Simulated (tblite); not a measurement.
# Geometry relaxation, with input and output: C$_{4}$H$_{9}$NOS (part 1 of 2)

C$_{4}$H$_{9}$NOS, SMILES CN(C)C(=S)CO, computed with GFN2-xTB geometry optimisation, gas phase (tblite 0.8.0).

It belongs to a series of runs on one base structure; here: H on C replaced by CH2OH.

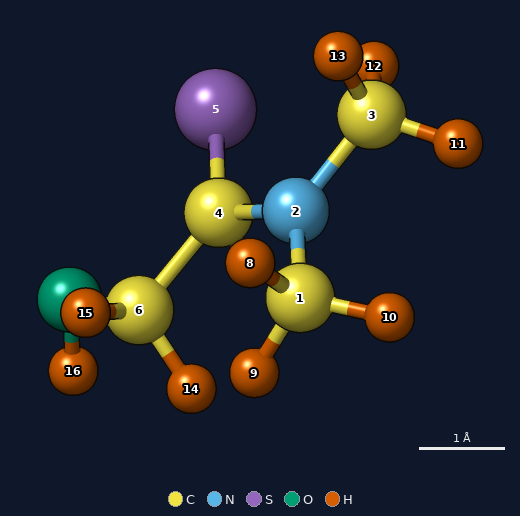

**Figure 1.** The starting structure (ball-and-stick view, seen at a tilt; atoms are numbered from 1 in the order of the input).

Summary:

- outcome: converged
- total energy: −636.2419 eV
- hardware: 1 CPU thread, shared host
- wall time: 0.98 s
- peak memory: 0.18 GiB

Input:
```
{"job": {"kind": "relax", "xc": "GFN2-xTB", "basis": "xTB"}, "charge": 0, "multiplicity": 1}
C     -1.061300     0.803000    -0.757600
N     -0.717600    -0.193900     0.199600
C     -1.732900    -1.102300     0.677700
C      0.609400    -0.347200     0.727900
S      0.974700    -1.516300     1.845800
C      1.684100     0.570300     0.261900
O      2.916400     0.291000     0.869100
H     -1.544800     1.629300    -0.149800
H     -0.129700     1.205300    -1.194500
H     -1.747400     0.384700    -1.524700
H     -2.333300    -1.478900    -0.164300
H     -1.275400    -1.968800     1.206000
H     -2.367100    -0.563100     1.422300
H      1.740500     0.476100    -0.845900
H      1.366600     1.610300     0.513300
H      3.610100     0.209600     0.169200
```

The first line tells a small driver script what to run in tblite; the rest is the geometry in Å.

Run as:
```bash
OMP_NUM_THREADS=1 python <driver script> task.json out
```

Output:
```
step      E/eV     max force
  0    -635.50575    3.813
  1    -635.75322    0.911
  2    -635.79845    0.659
  3    -635.83955    0.261
  4    -635.84436    0.172
  5    -635.85168    0.199
  6    -635.85522    0.172
  7    -635.85825    0.127
  8    -635.86145    0.133
  9    -635.86612    0.182
 10    -635.87139    0.182
 11    -635.87683    0.201
 12    -635.88271    0.228
 13    -635.89085    0.321
 14    -635.90216    0.442
 15    -635.91670    0.369
 16    -635.92414    0.999
 17    -635.93725    0.607
 18    -635.95339    0.298
 19    -635.96901    0.557
 20    -635.98338    0.540
 21    -635.99820    0.704
 22    -636.01384    0.540
 23    -636.02562    1.305
 24    -636.04810    0.377
 25    -636.06951    0.225
 26    -636.10628    0.796
 27    -636.11539    0.388
 28    -636.12596    0.396
 29    -636.14764    0.559
 30    -636.15983    0.230
 31    -636.16820    0.494
 32    -636.17700    0.237
 33    -636.18436    0.200
 34    -636.19156    0.250
 35    -636.19354    0.231
 36    -636.19851    0.227
 37    -636.20357    0.188
 38    -636.20802    0.313
 39    -636.21238    0.221
 40    -636.21448    0.121
 41    -636.21727    0.111
 42    -636.21864    0.124
 43    -636.22008    0.115
 44    -636.22077    0.086
 45    -636.22142    0.057
 46    -636.22195    0.052
 47    -636.22239    0.051
 48    -636.22275    0.049
 49    -636.22320    0.058
 50    -636.22381    0.072
 51    -636.22449    0.068
 52    -636.22511    0.063
 53    -636.22566    0.056
 54    -636.22623    0.055
 55    -636.22682    0.076
 56    -636.22736    0.062
 57    -636.22767    0.040
 58    -636.22784    0.034
 59    -636.22804    0.039
 60    -636.22837    0.049
 61    -636.22870    0.048
 62    -636.22897    0.036
 63    -636.22917    0.031
 64    -636.22932    0.029
 65    -636.22943    0.025
 66    -636.22952    0.024
 67    -636.22961    0.029
 68    -636.22978    0.045
 69    -636.23006    0.057
 70    -636.23047    0.050
 71    -636.23097    0.055
 72    -636.23150    0.053
 73    -636.23198    0.048
 74    -636.23236    0.051
 75    -636.23257    0.029
 76    -636.23269    0.026
 77    -636.23277    0.023
 78    -636.23288    0.031
 79    -636.23304    0.037
 80    -636.23322    0.031
 81    -636.23339    0.028
 82    -636.23357    0.034
 83    -636.23379    0.034
 84    -636.23408    0.035
 85    -636.23439    0.038
 86    -636.23469    0.037
 87    -636.23491    0.051
 88    -636.23508    0.037
 89    -636.23526    0.032
 90    -636.23562    0.037
 91    -636.23582    0.032
 92    -636.23616    0.040
 93    -636.23646    0.045
 94    -636.23682    0.059
 95    -636.23735    0.080
 96    -636.23761    0.081
 97    -636.23833    0.057
 98    -636.23869    0.057
 99    -636.23900    0.057
100    -636.23945    0.056
101    -636.24007    0.058
102    -636.24076    0.057
103    -636.24125    0.036
104    -636.24148    0.040
105    -636.24157    0.042
106    -636.24172    0.035
107    -636.24181    0.029
108    -636.24187    0.010
```

Trajectory as extended XYZ (Å, eV, eV/Å), 30 of the 109 frames kept, from step=0 to step=108:
```
16
Properties=species:S:1:pos:R:3:forces:R:3 step=0 energy=-635.50575
C    -1.0613    0.8030   -0.7576   -0.1140   0.8810   0.6420
N    -0.7176   -0.1939    0.1996    3.2210  -1.5190   1.3640
C    -1.7329   -1.1023    0.6777   -0.2630   0.0740   0.4660
C     0.6094   -0.3472    0.7279   -2.5800  -0.7810  -0.1400
S     0.9747   -1.5163    1.8458   -0.2620   0.5610  -0.5610
C     1.6841    0.5703    0.2619   -0.0580   0.4930  -0.5470
O     2.9164    0.2910    0.8691    0.6090   0.0560  -0.9590
H    -1.5448    1.6293   -0.1498    0.0880  -0.4530  -1.0650
H    -0.1297    1.2053   -1.1945   -0.7860  -0.1560  -0.1260
H    -1.7474    0.3847   -1.5247    0.4210   0.4260   0.4670
H    -2.3333   -1.4789   -0.1643    0.0920   0.2380   0.3060
H    -1.2754   -1.9688    1.2060   -0.1400   0.6470  -0.4330
H    -2.3671   -0.5631    1.4223    0.1380  -0.4250  -0.5530
H     1.7405    0.4761   -0.8459    0.1220   0.1690   0.3530
H     1.3666    1.6103    0.5133    0.2580  -0.2330  -0.1240
H     3.6101    0.2096    0.1692   -0.7460   0.0220   0.9090
16
Properties=species:S:1:pos:R:3:forces:R:3 step=4 energy=-635.84436
C    -1.0436    0.7974   -0.7111    0.0270   0.0600  -0.0200
N    -0.6619   -0.2423    0.2112    0.0970  -0.0150  -0.0310
C    -1.7261   -1.0948    0.6849    0.0090  -0.0150  -0.0090
C     0.5760   -0.3655    0.7277    0.1260  -0.0800   0.0220
S     0.9661   -1.5084    1.8359    0.0480  -0.1050   0.0980
C     1.6676    0.5742    0.2459    0.0130   0.0230  -0.0480
O     2.9027    0.3015    0.8506    0.0090   0.0230   0.0560
H    -1.5515    1.6154   -0.1949   -0.0800   0.0240   0.0720
H    -0.1715    1.2046   -1.2086    0.0250   0.0600  -0.0880
H    -1.7151    0.4084   -1.4795   -0.0220  -0.1210   0.1150
H    -2.3246   -1.4566   -0.1479   -0.0420   0.0820  -0.1080
H    -1.2803   -1.9459    1.1912    0.0470  -0.0860   0.0570
H    -2.3673   -0.5748    1.3971   -0.0540   0.1110  -0.0170
H     1.7470    0.4879   -0.8418   -0.0270   0.0630  -0.1330
H     1.3803    1.6046    0.5066   -0.0450   0.0520  -0.0500
H     3.5947    0.2034    0.1888   -0.1290  -0.0750   0.0860
16
Properties=species:S:1:pos:R:3:forces:R:3 step=7 energy=-635.85825
C    -1.0362    0.8006   -0.7043   -0.0250  -0.0350  -0.0020
N    -0.6468   -0.2504    0.2084   -0.0360   0.0430   0.0510
C    -1.7226   -1.0950    0.6836    0.0220   0.0290  -0.0210
C     0.5899   -0.3775    0.7295   -0.0250  -0.0040  -0.0220
S     0.9724   -1.5203    1.8462    0.0450   0.0540  -0.0710
C     1.6670    0.5763    0.2383   -0.0090  -0.0060   0.0190
O     2.8943    0.3097    0.8587    0.0150   0.0880  -0.0100
H    -1.5615    1.6144   -0.1907    0.0690  -0.0740   0.0760
H    -0.1761    1.2137   -1.2225   -0.0370   0.0250   0.0190
H    -1.7137    0.3942   -1.4560   -0.0500  -0.0860   0.0080
H    -2.3261   -1.4403   -0.1577    0.0550   0.0330   0.0050
H    -1.2779   -1.9508    1.1946   -0.0860   0.0620  -0.0430
H    -2.3711   -0.5623    1.3877    0.0950   0.0170  -0.0720
H     1.7447    0.4986   -0.8563    0.0090   0.0080   0.0760
H     1.3753    1.6087    0.4975   -0.0660  -0.0480  -0.0450
H     3.5807    0.1892    0.1991    0.0240  -0.1050   0.0330
16
Properties=species:S:1:pos:R:3:forces:R:3 step=11 energy=-635.87683
C    -1.0358    0.7927   -0.6979   -0.0340  -0.0580   0.0120
N    -0.6293   -0.2474    0.2169    0.0490  -0.0570  -0.1050
C    -1.7116   -1.0834    0.6714   -0.0390   0.0300  -0.0020
C     0.6060   -0.3909    0.7224    0.0480   0.1150  -0.0110
S     0.9994   -1.5257    1.8394    0.0110  -0.0540  -0.0420
C     1.6651    0.5788    0.2339    0.0270   0.0510   0.0090
O     2.8910    0.3585    0.8693    0.0970   0.1670  -0.0570
H    -1.5554    1.5891   -0.1560   -0.0380   0.0160  -0.0320
H    -0.1985    1.2326   -1.2359   -0.0920  -0.1040   0.0350
H    -1.7282    0.3459   -1.4173    0.0390   0.1580  -0.0180
H    -2.3115   -1.4071   -0.1777    0.0060  -0.0690  -0.0490
H    -1.3003   -1.9449    1.1890    0.0240  -0.0540   0.0190
H    -2.3515   -0.5307    1.3569   -0.1050   0.0560   0.1220
H     1.7462    0.5143   -0.8578    0.0780  -0.0980  -0.0380
H     1.3410    1.6026    0.4719   -0.0470   0.0480   0.0980
H     3.5660    0.1247    0.2275   -0.0220  -0.1460   0.0580
16
Properties=species:S:1:pos:R:3:forces:R:3 step=15 energy=-635.91670
C    -1.0470    0.7709   -0.6808    0.0120   0.2820  -0.0200
N    -0.6013   -0.2662    0.2015   -0.0620  -0.0810   0.0820
C    -1.7088   -1.0644    0.6629    0.0120  -0.1990   0.1440
C     0.6344   -0.3818    0.7138   -0.0170  -0.2870   0.0940
S     1.0384   -1.5407    1.8053    0.0270  -0.0200  -0.0280
C     1.6741    0.6037    0.2302    0.0910   0.1080  -0.1020
O     2.9219    0.4822    0.8522    0.0090   0.1140  -0.1220
H    -1.5566    1.5579   -0.1206   -0.1120   0.0810   0.0380
H    -0.2501    1.2257   -1.2435    0.3280   0.0910  -0.1430
H    -1.7452    0.3344   -1.3854   -0.2170  -0.0050  -0.1860
H    -2.2862   -1.3871   -0.2072   -0.0690  -0.0060   0.1590
H    -1.3305   -1.9421    1.1827    0.0110   0.0290   0.0760
H    -2.3468   -0.4825    1.3441    0.0930  -0.1550  -0.1630
H     1.7747    0.5041   -0.8602   -0.0520   0.1140  -0.0090
H     1.2857    1.6052    0.4683    0.1730   0.0420  -0.0470
H     3.5357   -0.0103    0.2927   -0.2280  -0.1090   0.2270
16
Properties=species:S:1:pos:R:3:forces:R:3 step=19 energy=-635.96901
C    -1.0497    0.7778   -0.6791    0.0200  -0.0130  -0.0350
N    -0.5899   -0.2787    0.1948   -0.0090   0.1190  -0.0010
C    -1.7016   -1.0715    0.6657    0.0790  -0.0280  -0.0460
C     0.6513   -0.3945    0.7067    0.0120   0.0700  -0.0850
S     1.0678   -1.5602    1.7856    0.0370   0.0160  -0.0740
C     1.6804    0.6235    0.2208   -0.0540  -0.0290   0.0110
O     2.9413    0.5669    0.8209    0.0640  -0.3290  -0.2860
H    -1.5702    1.5513   -0.1012    0.1010   0.0110  -0.0620
H    -0.2498    1.2276   -1.2584    0.0290   0.0190   0.0780
H    -1.7689    0.3422   -1.3787    0.0420   0.0810  -0.0030
H    -2.2836   -1.3818   -0.2024   -0.0760  -0.1290   0.0730
H    -1.3412   -1.9458    1.1960    0.0710  -0.0320   0.0900
H    -2.3391   -0.4736    1.3235    0.0200  -0.0690   0.0310
H     1.7841    0.5149   -0.8689   -0.1140   0.1310  -0.0560
H     1.2784    1.6158    0.4607    0.0930   0.0350  -0.0730
H     3.4831   -0.1049    0.3701   -0.3150   0.1470   0.4350
16
Properties=species:S:1:pos:R:3:forces:R:3 step=22 energy=-636.01384
C    -1.0441    0.7882   -0.6911   -0.0020   0.0330   0.1480
N    -0.5963   -0.2632    0.1936    0.0210  -0.2860  -0.0560
C    -1.6798   -1.0915    0.6665   -0.2260  -0.0030   0.1350
C     0.6507   -0.3932    0.6822    0.0430   0.1030   0.0860
S     1.0888   -1.5661    1.7530    0.0050   0.0940  -0.1780
C     1.6673    0.6281    0.2074    0.1150   0.2720  -0.1950
O     2.9341    0.5949    0.7768   -0.1000   0.1530   0.2850
H    -1.5601    1.5610   -0.1150    0.0870   0.1510   0.0280
H    -0.2246    1.2302   -1.2489   -0.0660   0.0040   0.0180
H    -1.7753    0.3866   -1.3925    0.0670  -0.1270  -0.0810
H    -2.3050   -1.4207   -0.1623    0.1630  -0.1460  -0.1630
H    -1.3239   -1.9533    1.2300    0.1790   0.1110  -0.1450
H    -2.3275   -0.5069    1.3169   -0.0740   0.1370   0.2450
H     1.7597    0.5551   -0.8850   -0.0810  -0.0590  -0.2120
H     1.3160    1.6350    0.4442   -0.2510   0.0860   0.0530
H     3.4126   -0.1753    0.4802    0.1220  -0.5250   0.0340
16
Properties=species:S:1:pos:R:3:forces:R:3 step=26 energy=-636.10628
C    -1.0424    0.7905   -0.6821   -0.0600   0.1560  -0.0410
N    -0.5976   -0.2810    0.1759   -0.0350   0.1200  -0.0540
C    -1.6798   -1.1048    0.6811    0.1250   0.0310   0.0180
C     0.6615   -0.3592    0.6472   -0.1030  -0.0650  -0.0440
S     1.1422   -1.5596    1.6645    0.1330   0.0360  -0.0290
C     1.6671    0.6791    0.1601   -0.0460  -0.1490   0.0830
O     2.9328    0.5926    0.7391    0.0970  -0.5800  -0.1850
H    -1.5211    1.5895   -0.1086   -0.0730  -0.0190   0.1010
H    -0.2224    1.2374   -1.2327    0.0230  -0.0670  -0.0860
H    -1.7679    0.4080   -1.4002   -0.0270  -0.0740   0.0240
H    -2.2883   -1.4909   -0.1443    0.1760   0.1070   0.0850
H    -1.2735   -1.9412    1.2471    0.0640   0.0390  -0.0400
H    -2.3172   -0.5109    1.3448    0.0080  -0.0380  -0.0600
H     1.7162    0.6058   -0.9462    0.1740  -0.0240   0.1370
H     1.2983    1.6805    0.4192    0.0600  -0.0740   0.0030
H     3.2845   -0.3268    0.6910   -0.5160   0.6000   0.0880
16
Properties=species:S:1:pos:R:3:forces:R:3 step=30 energy=-636.15983
C    -1.0484    0.8200   -0.6858    0.0080  -0.2290   0.0230
N    -0.6048   -0.2652    0.1611    0.0800   0.0710   0.1580
C    -1.6515   -1.1050    0.6941   -0.0140   0.0370  -0.0530
C     0.6521   -0.3556    0.6137    0.1750   0.0730  -0.0220
S     1.1992   -1.5510    1.6065   -0.1020  -0.0860  -0.0240
C     1.6496    0.6809    0.1393    0.1070   0.1290   0.0170
O     2.9061    0.5581    0.7143    0.2030  -0.0790  -0.0630
H    -1.5154    1.6114   -0.0894   -0.0270  -0.0490  -0.1050
H    -0.2124    1.2341   -1.2443   -0.1700   0.0270  -0.0020
H    -1.7682    0.4092   -1.3963   -0.0930   0.1450   0.0460
H    -2.2473   -1.5159   -0.1159   -0.0690  -0.0390  -0.1570
H    -1.2143   -1.9264    1.2554    0.0830   0.0350   0.0410
H    -2.3080   -0.5281    1.3491    0.0100   0.0250   0.0410
H     1.7206    0.6382   -0.9631    0.0860  -0.1320  -0.0370
H     1.3102    1.6893    0.4016   -0.1060  -0.0080   0.0660
H     3.1248   -0.3851    0.8161   -0.1720   0.0810   0.0710
16
Properties=species:S:1:pos:R:3:forces:R:3 step=34 energy=-636.19156
C    -1.0548    0.8142   -0.6802   -0.0470   0.0720  -0.0240
N    -0.5917   -0.2475    0.1773   -0.0330  -0.0090  -0.0540
C    -1.6337   -1.1022    0.6934    0.0190  -0.0100   0.0270
C     0.6751   -0.3491    0.5932   -0.0720  -0.0160   0.0340
S     1.2213   -1.5661    1.5644   -0.0550  -0.0600  -0.0380
C     1.6639    0.6980    0.1268    0.0250  -0.0340   0.0050
O     2.9149    0.5402    0.7017    0.1130  -0.1510  -0.0610
H    -1.5214    1.6076   -0.0900   -0.0240   0.0470  -0.0060
H    -0.2414    1.2372   -1.2601   -0.0180   0.0300  -0.0180
H    -1.7951    0.4224   -1.3783   -0.0550  -0.0630   0.0480
H    -2.2217   -1.5225   -0.1253    0.0610   0.0170   0.0210
H    -1.1729   -1.9071    1.2631   -0.0510  -0.0090  -0.0010
H    -2.2973   -0.5290    1.3484    0.0190  -0.0420  -0.0310
H     1.7477    0.6348   -0.9746   -0.0060   0.0430  -0.0050
H     1.2933    1.6939    0.4012    0.0570  -0.0130  -0.0360
H     3.0063   -0.4157    0.8951    0.0680   0.1960   0.1400
16
Properties=species:S:1:pos:R:3:forces:R:3 step=37 energy=-636.20357
C    -1.0643    0.8248   -0.6847   -0.0250  -0.0730   0.0520
N    -0.5941   -0.2329    0.1803    0.0260  -0.0290  -0.0910
C    -1.6189   -1.1073    0.6948   -0.0440   0.0730  -0.0330
C     0.6737   -0.3480    0.5837    0.0740   0.0490  -0.0560
S     1.2185   -1.5848    1.5345   -0.0400   0.0100  -0.0410
C     1.6724    0.6956    0.1185   -0.0410  -0.0280   0.0350
O     2.9234    0.5197    0.6901    0.0620   0.0520  -0.1130
H    -1.5254    1.6198   -0.0971   -0.0520   0.1040   0.0550
H    -0.2524    1.2486   -1.2692   -0.0830  -0.0440  -0.0280
H    -1.8193    0.4218   -1.3634    0.0520  -0.0120   0.0280
H    -2.2043   -1.5316   -0.1195    0.0350  -0.0600  -0.0670
H    -1.1547   -1.9007    1.2734    0.0110  -0.0660  -0.0270
H    -2.2872   -0.5454    1.3439   -0.1310   0.0830   0.1060
H     1.7507    0.6500   -0.9846    0.0200  -0.0430   0.0250
H     1.3066    1.6961    0.3904    0.0590  -0.0470   0.0270
H     2.9676   -0.4167    0.9650    0.0770   0.0320   0.1280
16
Properties=species:S:1:pos:R:3:forces:R:3 step=41 energy=-636.21727
C    -1.0824    0.8308   -0.6781   -0.0080   0.0410  -0.0010
N    -0.5923   -0.2235    0.1760   -0.0410   0.0140   0.0480
C    -1.6139   -1.1021    0.6951   -0.0130  -0.0190   0.0000
C     0.6799   -0.3444    0.5679   -0.0410  -0.0610  -0.0210
S     1.2093   -1.6035    1.4971    0.0830   0.0090   0.0290
C     1.6848    0.6901    0.1142    0.0300  -0.0060  -0.0360
O     2.9439    0.5051    0.6685    0.0170  -0.0490   0.0180
H    -1.5384    1.6386   -0.0964    0.0150  -0.0400   0.0420
H    -0.2867    1.2508   -1.2860    0.0000  -0.0140  -0.0210
H    -1.8434    0.4169   -1.3417   -0.0030   0.0040   0.0140
H    -2.1762   -1.5435   -0.1284   -0.0410   0.0090   0.0160
H    -1.1418   -1.8964    1.2715   -0.0350   0.0230  -0.0290
H    -2.2938   -0.5481    1.3488   -0.0030  -0.0070  -0.0790
H     1.7652    0.6482   -0.9862   -0.0250  -0.0150  -0.0450
H     1.3236    1.6903    0.3901    0.0330   0.0080   0.0310
H     2.9546   -0.4005    1.0438    0.0310   0.1020   0.0320
16
Properties=species:S:1:pos:R:3:forces:R:3 step=45 energy=-636.22142
C    -1.0884    0.8335   -0.6733    0.0110  -0.0260   0.0120
N    -0.5921   -0.2180    0.1830    0.0270  -0.0320  -0.0260
C    -1.6163   -1.1000    0.6897   -0.0040  -0.0040  -0.0120
C     0.6836   -0.3539    0.5606    0.0240   0.0400   0.0320
S     1.2173   -1.6094    1.4936    0.0250   0.0260  -0.0120
C     1.6915    0.6835    0.1094   -0.0070  -0.0010  -0.0030
O     2.9535    0.5072    0.6630    0.0040  -0.0390  -0.0240
H    -1.5426    1.6365   -0.0853    0.0230   0.0010   0.0160
H    -0.3038    1.2517   -1.2971    0.0170  -0.0060   0.0310
H    -1.8545    0.4099   -1.3247   -0.0180   0.0290  -0.0010
H    -2.1767   -1.5396   -0.1360   -0.0170   0.0010  -0.0140
H    -1.1500   -1.8951    1.2663   -0.0090  -0.0100   0.0190
H    -2.3005   -0.5437    1.3335   -0.0360   0.0000  -0.0100
H     1.7664    0.6440   -0.9922    0.0050  -0.0070  -0.0010
H     1.3344    1.6843    0.3928   -0.0180  -0.0200  -0.0140
H     2.9704   -0.3817    1.0728   -0.0260   0.0490   0.0060
16
Properties=species:S:1:pos:R:3:forces:R:3 step=48 energy=-636.22275
C    -1.0898    0.8333   -0.6709    0.0110   0.0050   0.0080
N    -0.5912   -0.2201    0.1812    0.0040  -0.0220  -0.0100
C    -1.6160   -1.1015    0.6884   -0.0080  -0.0130   0.0030
C     0.6849   -0.3506    0.5608    0.0080  -0.0260  -0.0280
S     1.2280   -1.6076    1.4858   -0.0280   0.0000   0.0230
C     1.6937    0.6828    0.1050   -0.0070   0.0090   0.0120
O     2.9552    0.5029    0.6581    0.0160   0.0030  -0.0460
H    -1.5392    1.6373   -0.0801    0.0300   0.0010   0.0200
H    -0.3054    1.2495   -1.2958    0.0200   0.0060   0.0160
H    -1.8614    0.4173   -1.3212    0.0020   0.0070   0.0130
H    -2.1768   -1.5423   -0.1368    0.0130  -0.0120  -0.0190
H    -1.1486   -1.8937    1.2685   -0.0220  -0.0110   0.0130
H    -2.3069   -0.5467    1.3273    0.0010   0.0100  -0.0030
H     1.7686    0.6420   -0.9973   -0.0040   0.0050   0.0340
H     1.3367    1.6817    0.3928   -0.0180   0.0190  -0.0390
H     2.9608   -0.3753    1.0902   -0.0170   0.0210   0.0050
```

Hardware: one thread of Arm Neoverse N1. The machine was shared with other jobs.
